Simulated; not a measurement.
**AlIn₃Sb₄: single-point calculation**

The run: single-point calculation of AlIn₃Sb₄ (R3m, 8 atoms in the cell). Method and program: DFT, PBE with spin-orbit coupling, plane waves, PAW.

The structure was built on a prototype by a generator; it need not be a known phase. The run did not end well. The geometry comes from this level: r2SCAN.

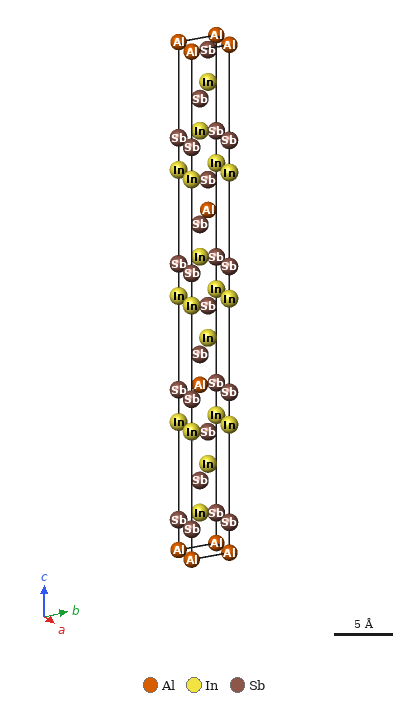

Figure 1. The structure as given in the input (spheres-only view of the cell 3 times as large as that of the calculation, set on its symmetry axes, seen slightly off an axis).

The input
```yaml
crystal:
  lattice:
    - [2.2843874584, 1.318891714, 14.9174258127]
    - [-2.2843874584, 1.318891714, 14.9174258127]
    - [0.0, -2.6377834281, 14.9174258127]
  atoms:
    - { symbol: Al, position: [0.9998900661, -0.0001099339, -0.0001099339] }
    - { symbol: In, position: [0.2519618573, 0.2519618573, 0.2519618573] }
    - { symbol: In, position: [0.5000402754, 0.5000402754, 0.5000402754] }
    - { symbol: In, position: [0.7482580138, 0.7482580138, 0.7482580138] }
    - { symbol: Sb, position: [0.3155306871, 0.3155306871, 0.3155306871] }
    - { symbol: Sb, position: [0.5632899723, 0.5632899723, 0.5632899723] }
    - { symbol: Sb, position: [0.8114541257, 0.8114541257, 0.8114541257] }
    - { symbol: Sb, position: [0.0595750023, 0.0595750023, 0.0595750023] }
kpoints:
  mp_grid: { grid: [6, 6, 6] }
  band_path:
    path:
      - [0.0, 0.0, 0.0]
      - [-0.5, -0.5, -0.5]
      - [-0.5, -0.1718778847, -0.8281221153]
      - [-0.1718778847, 0.1718778847, -0.5]
      - [0.0, 0.0, -0.5]
      - [0.0, 0.3359389424, -0.3359389424]
      - [-0.3359389424, 0.0, -0.6640610576]
      - [-0.5, 0.0, -0.5]
    npoints: 1
hamiltonian:
  xc: pbe
scf:
  occupations: { method: fermi_dirac, width: 0.02 }
  n_extra_bands: 12
magnetization:
  noncollinear: true
  spin_orbit: true
output:
  forces: true
  stress: true
  eigenvalues: true
```

Hardware: 4 threads of Arm Neoverse N1, 24 GiB of memory available, shared host.

Run as:
```bash
dft run input.yaml --threads 4 --pin off --max-ram 6451MiB --backend cpu --events-out ev --progress --plain --runs-dir out
```

Output
```
basis.fft_grid_basis auto: the FFT boxes are laid along the combinations [[1, 0, -1], [0, 1, -1], [0, 0, 1]] of the cell's own vectors, 4.569, 4.569 and 15.149 Å long. The dense box has 32×32×108 points. Along the cell's own vectors, as sized, it would have 108×108×108, 11.39 times as many. Of the 6 symmetry operations that the crystal satisfies within crystal.symmetry.tolerance (time reversal apart; of a slab, those that keep its plane) the dense box along the cell's own vectors carries 6, and the one as laid loses 4 of those. basis.fft_grid_basis: typed keeps the cell's own vectors: state it where this run's energies or levels are differenced outside the engine with another run's, or held beside a run that keeps those vectors.
scf.n_extra_bands = 12 over 102 filled bands (N_el = 102.0): the run solves 114 bands
Engine: dft, aarch64-unknown-linux-gnu
Pseudopotentials: kind: paw_fr
Pseudopotential: Al, paw_fr, valence charge 3, recommended cutoff 420 eV (normal), Al.paw#standard-fr
Pseudopotential: In, paw_fr, valence charge 13, recommended cutoff 420 eV (normal), In.paw#standard-fr
Pseudopotential: Sb, paw_fr, valence charge 15, recommended cutoff 420 eV (normal), Sb.paw#standard-fr
Functional definition: PBE
  parameter kappa = 0.804
  parameter beta = 0.06672455060314922
  exchange = pbe_x(kappa = kappa, mu = beta*pi^2/3)
  correlation = pbe_c(beta = beta)
non-collinear run that drives no moment, with spin-orbit: no starting moment large enough to seed its density (crystal.atoms[].spin), no starting occupations that ask for one, no magnetisation constraint and no magnetic field, so the semilocal B_xc is pinned to zero
Crystal: 8 atoms, lattice volume = 269.665 Å³
Basis set: ecut = 420 eV, 5329 PW (Γ), FFT grids on a1−a3, a2−a3, a3, exchange–correlation on 64×64×216 points (8 copies of the dense FFT grid, shifted against one another)
Bands: 114, of which v1, the nominal top of the filled ones, is band 102 counted from 1 (101 counted from 0)
Symmetry: 6 space group operations + 6 with time reversal
Magnetic group: BNS 160.66 (UNI 1296), of the structure as read, at distance tolerance 6.5e-5 Å
k-points: 32 of 216 (time reversal used)
Projection manifold: j_resolved (fully-relativistic pseudo-atomic orbitals)
Non-local potential: Al, projectors of the file, l = 0: 2, l = 1: 4, l = 2: 2
Non-local potential: In, projectors of the file, l = 0: 2, l = 1: 4, l = 2: 4, l = 3: 4
Non-local potential: Sb, projectors of the file, l = 0: 2, l = 1: 4, l = 2: 4, l = 3: 4
PAW form: soft (Blöchl's): semilocal exchange-correlation on the pseudo side does not see the compensation charge
PAW one-centre angular grid: Al, 110 points (default); XC on 64 Gauss nodes
PAW one-centre angular grid: In, 590 points (default); XC on 64 Gauss nodes
PAW one-centre angular grid: Sb, 590 points (default); XC on 96 Gauss nodes
Initial density: superposition of atomic densities (chi_scale 0.1, normalization cell, long waves kept (reshape's long-wave potential 0.11 eV rms))
Initial wavefunctions: pseudopotential atomic-orbital guess
Functional: x = pbe(κ = 0.804, μ = 0.2195149727645171), c = pbe(β = 0.06672455060314922)
SCF iter   1: F=—  HF=-43285.475457 eV  |F-HF|=—  |Δ(HF+E_count)|=         —  Δρ=2.31e-2  dr2=1.33e0  dr2_m=0.00e0 (ungated)  ethr=3.10e-3  |M|=0.00e0 ∫|m|=0.00e0 μB  |m|>n=0.0e0 m-floor=0.0e0 τ_xc=0.0e0  β_m=0.30  ⟨swp⟩=6.8  Hψ=17362  notcnv=0
preconditioner: auto → Resta (q_TF=auto, 2.320 Å⁻¹)  ε∞=3.4  [insulator: Δε(μ)=0.233 eV  Ē_g=11.582 eV  σ=0.020 eV  W_gap=0.51  n_scr=58 (ndim 8)  ℏωp=17.8 eV  f_vac=0.007  D(μ)=0.30/eV (n_scr^D=2)  ε∞_Penn≈3.4]
spin=Noncollinear: Resta preconditioning applied to the charge; magnetization (m_x, m_y, m_z) channels mix plain (no charge-response kernel on spin).
SCF iter   2: F=—  HF=-43285.405456 eV  |F-HF|=—  |Δ(HF+E_count)|=   7.00e-2  Δρ=1.73e-2  dr2=7.62e-1  dr2_m=0.00e0 (ungated)  ethr=1.31e-3  |M|=0.00e0 ∫|m|=0.00e0 μB  |m|>n=0.0e0 m-floor=0.0e0 τ_xc=0.0e0  β_m=0.65  ⟨swp⟩=1.0  Hψ=4352  notcnv=0  defer=4
SCF iter   3: F=—  HF=-43285.340803 eV  |F-HF|=—  |Δ(HF+E_count)|=   6.47e-2  Δρ=2.44e-3  dr2=7.90e-2  dr2_m=0.00e0 (ungated)  ethr=7.47e-4  |M|=0.00e0 ∫|m|=0.00e0 μB  |m|>n=0.0e0 m-floor=0.0e0 τ_xc=0.0e0  β_m=0.63  ⟨swp⟩=3.0  Hψ=6874  notcnv=0  defer=16
SCF iter   4: F=—  HF=-43285.337254 eV  |F-HF|=—  |Δ(HF+E_count)|=   3.55e-3  Δρ=1.07e-3  dr2=6.37e-3  dr2_m=0.00e0 (ungated)  ethr=7.75e-5  |M|=0.00e0 ∫|m|=0.00e0 μB  |m|>n=0.0e0 m-floor=0.0e0 τ_xc=0.0e0  β_m=0.76  ⟨swp⟩=3.1  Hψ=4379  notcnv=0  defer=170
SCF iter   5: F=—  HF=-43285.341894 eV  |F-HF|=—  |Δ(HF+E_count)|=   4.64e-3  Δρ=4.82e-4  dr2=8.98e-4  dr2_m=0.00e0 (ungated)  ethr=6.24e-6  |M|=0.00e0 ∫|m|=0.00e0 μB  |m|>n=0.0e0 m-floor=0.0e0 τ_xc=0.0e0  β_m=0.88  ⟨swp⟩=2.0  Hψ=4803  notcnv=0  defer=170
SCF iter   6: F=—  HF=-43285.343256 eV  |F-HF|=—  |Δ(HF+E_count)|=   1.36e-3  Δρ=1.76e-4  dr2=1.31e-4  dr2_m=0.00e0 (ungated)  ethr=8.81e-7  |M|=0.00e0 ∫|m|=0.00e0 μB  |m|>n=0.0e0 m-floor=0.0e0 τ_xc=0.0e0  β_m=0.81  ⟨swp⟩=2.0  Hψ=5662  notcnv=0  defer=170
SCF iter   7: F=—  HF=-43285.343363 eV  |F-HF|=—  |Δ(HF+E_count)|=   1.08e-4  Δρ=4.06e-5  dr2=9.14e-6  dr2_m=0.00e0 (ungated)  ethr=1.28e-7  |M|=0.00e0 ∫|m|=0.00e0 μB  |m|>n=0.0e0 m-floor=0.0e0 τ_xc=0.0e0  β_m=0.90  ⟨swp⟩=2.0  Hψ=5466  notcnv=0  defer=170
SCF iter   8: F=—  HF=-43285.343396 eV  |F-HF|=—  |Δ(HF+E_count)|=   3.28e-5  Δρ=1.73e-5  dr2=7.32e-6  dr2_m=0.00e0 (ungated)  ethr=8.96e-9  |M|=0.00e0 ∫|m|=0.00e0 μB  |m|>n=0.0e0 m-floor=0.0e0 τ_xc=0.0e0  β_m=0.78  ⟨swp⟩=2.8  Hψ=6812  notcnv=0  defer=170
SCF iter   9: F=—  HF=-43285.343397 eV  |F-HF|=—  |Δ(HF+E_count)|=   5.60e-7  Δρ=4.43e-6  dr2=1.50e-7  dr2_m=0.00e0 (ungated)  ethr=7.17e-9  |M|=0.00e0 ∫|m|=0.00e0 μB  |m|>n=0.0e0 m-floor=0.0e0 τ_xc=0.0e0  β_m=0.89  ⟨swp⟩=2.0  Hψ=4178  notcnv=0  defer=170
SCF iter  10: F=-43285.343397 eV  HF=-43285.343397 eV  |F-HF|=7.79e-9  |Δ(HF+E_count)|=   2.39e-7  Δρ=1.46e-6  dr2=1.57e-8  dr2_m=0.00e0 (ungated)  ethr=9.80e-11  |M|=0.00e0 ∫|m|=0.00e0 μB  |m|>n=0.0e0 m-floor=0.0e0 τ_xc=0.0e0  ⟨swp⟩=11.2  Hψ=16605  notcnv=0
SCF 1 converged in 10 iterations: F = -43285.343397 eV  dr2 = 1.57e-8
  greatest PAW one-centre occupation: 0.995 electrons in one spin orbital (limit 2), on the Sb atom at site 7 (counted from 0), in its partial waves of l = 2
```

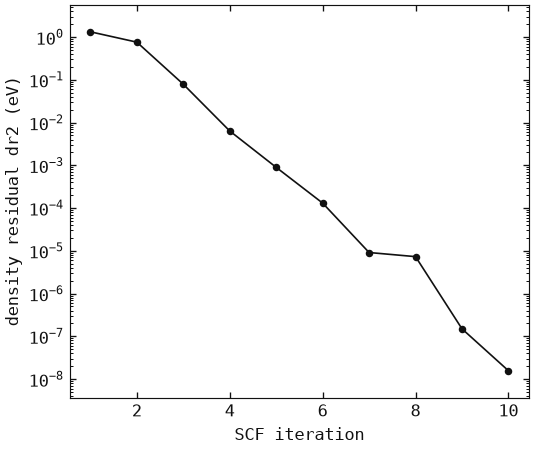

Figure 2. Convergence of the self-consistent field: density residual dr2 against the SCF iteration. The run ended after 10 iterations.

```
NSCF: frozen V_eff on 8 k-points
```

What the run reported

| quantity | value |
| --- | --- |
| outcome | stopped at the time limit |
| space group (tolerance 0.01 Å) | R3m (160) |
| wall time | 4 min (CPU time 16 min) |
| peak memory | 3.4 GiB |

The run was cut off by its time limit, so the output is incomplete.
